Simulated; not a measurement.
System: C2H7GaO (GaMe2(OH)).

Input file:

```
crystal:
  periodic: [false, false, false]
  atoms:
    - {symbol: Ga, position_ang: [-0.103922, -0.321286, 0.028882]}
    - {symbol: C, position_ang: [1.847609, -0.413653, -0.083721]}
    - {symbol: H, position_ang: [2.299412, 0.515032, -0.460860]}
    - {symbol: H, position_ang: [2.143110, -1.249365, -0.736044]}
    - {symbol: H, position_ang: [2.262089, -0.616783, 0.917040]}
    - {symbol: C, position_ang: [-1.282629, 1.251297, -0.043654]}
    - {symbol: H, position_ang: [-1.053385, 1.934841, 0.790050]}
    - {symbol: H, position_ang: [-2.348164, 0.983564, 0.012263]}
    - {symbol: H, position_ang: [-1.112433, 1.810370, -0.977871]}
    - {symbol: O, position_ang: [-0.846392, -1.944458, 0.238225]}
    - {symbol: H, position_ang: [-1.805276, -1.949549, 0.315689]}
basis:
  gaussian: {orbitals: def2-TZVP, initial_orbitals: start.molden}
hamiltonian: {xc: pbe0, dispersion: d4}
scf: {omitted_lower_state_checks: [starts]}
output: {orbitals: {seedname: orbitals}}
```

Launched as:

```sh
dft run in.yaml --threads 4 --pin off --events-out ev --progress --plain --max-ram 3916MiB
```

Geometry: PBE0-D4/def2-SVP.

Computed with RKS PBE0-D4/def2-TZVP.

**What will maps of the electron density and electron localisation function show?**

Ga–O (1.80 Å): ρ at the midpoint is about 0.89 e/Å³; the ELF peaks at about 0.85 in the valence shell of O, 0.6 Å from its nucleus, and is about 0.20 at the midpoint.
C–Ga (1.96 Å): the density is about 0.8 e/Å³ at the midpoint; the ELF peaks at about 0.90 in the valence shell of C, 0.6 Å from its nucleus, and is about 0.50 at the midpoint.
O–H (0.96 Å): the density is about 3.7 e/Å³ at the midpoint; the ELF climbs to about 1 towards the hydrogen, as it does in any bond to H (a covalent bond by its length).
C–H (1.10 Å): ρ at the midpoint is about 1.9 e/Å³; the ELF climbs to about 1 towards the hydrogen: a covalent bond by its length.

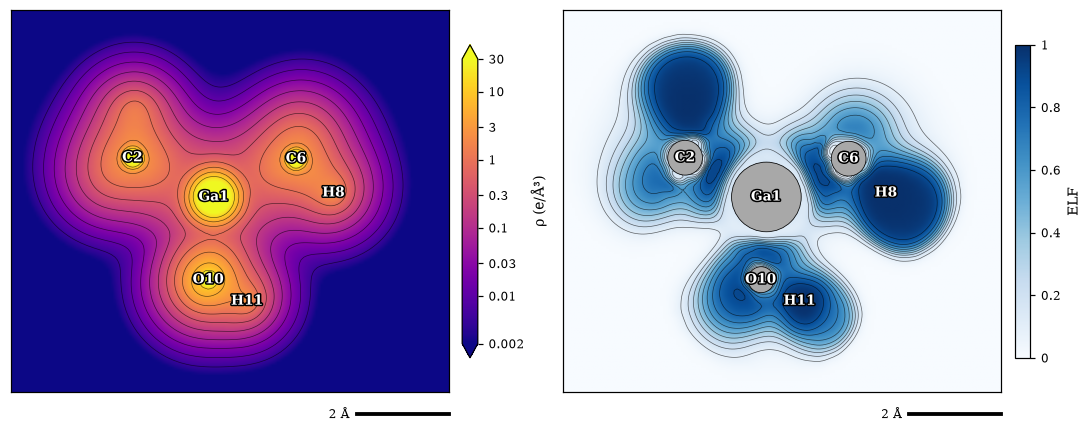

Computed electron density and electron localisation function on the plane of atoms C2, Ga1 and O10, in this order. Grey discs cover the atomic cores in the ELF map. 

The PBE0-D4/def2-TZVP single point behind this (11 atoms in its input) took 1.1 s of wall time on 4 threads of Intel Xeon 6975P-C. The host was shared, so the time is rough. The program was a development build.
